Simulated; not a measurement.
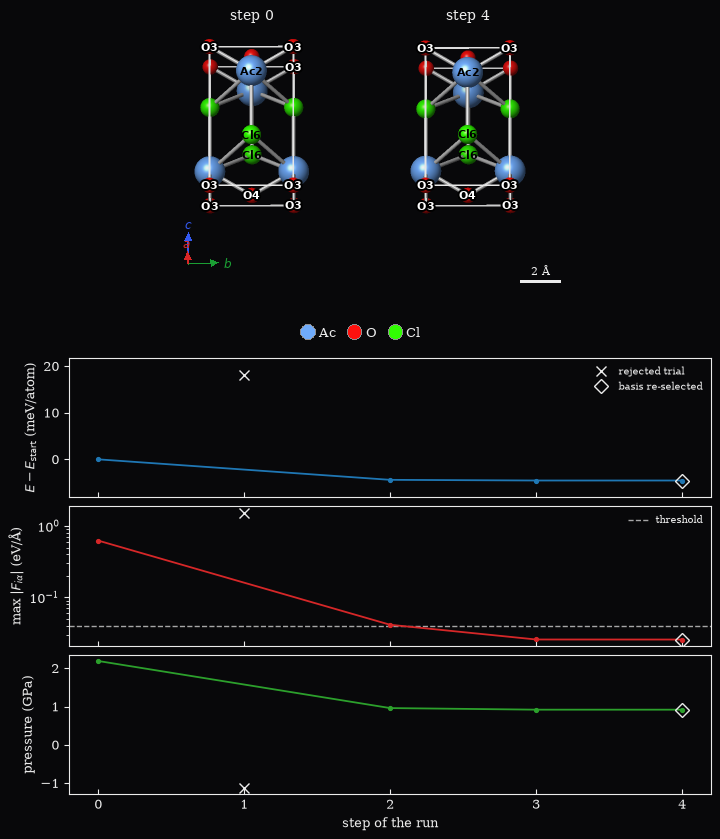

First and last geometry of a relaxation of crystalline AcClO (built on the PbFCl type) (coarse preliminary run), with the history of the run. Style: ball-and-stick. Shown: the cell of the calculation, from a free direction.

Case: volume 21.539 Å^3/atom.

Theory: DFT PBE, scalar-relativistic, plane waves, PAW. (plane-wave cutoff 600 eV; k-point mesh 6 × 6 × 4; occupations gaussian; smearing width 0.05 eV; no spin polarisation; cell relaxed at fixed volume; force threshold 0.04 eV/Å; at most 40 steps)

Q: Read the history and describe the run.

A: It converged. The largest moves relative to the cell, 0.037 Å, are those of Ac atoms. By element the largest moves are Ac 0.037 Å, Cl 0.031 Å. O stays in place. The drawn cell changes at constant volume: a = b 4.232 → 4.254 Å (+0.5 %), c 7.216 → 7.140 Å (−1.1 %). Among the contacts that change: Ac–Cl 3.329 → 3.225 Å, Ac–Cl 3.888 → 3.915 Å, Ac–O 2.456 → 2.478 Å, Ac–Cl 3.301 → 3.306 Å. The space group stays P4/nmm (No. 129). After 2 accepted moves (4 points after the start) the energy has fallen by 4.5 meV per atom. The largest force component goes from 0.62 to 0.026 eV/Å. The pressure goes from 2.19 to 0.92 GPa. The line search rejected the trial step at point 1 of the run. The SCF was repeated once at an unchanged geometry on a basis and grid sized afresh for the cell, which shifted the energy by less than 0.05 meV per atom at most. The run took of the order of 4 core-minutes on a shared host.
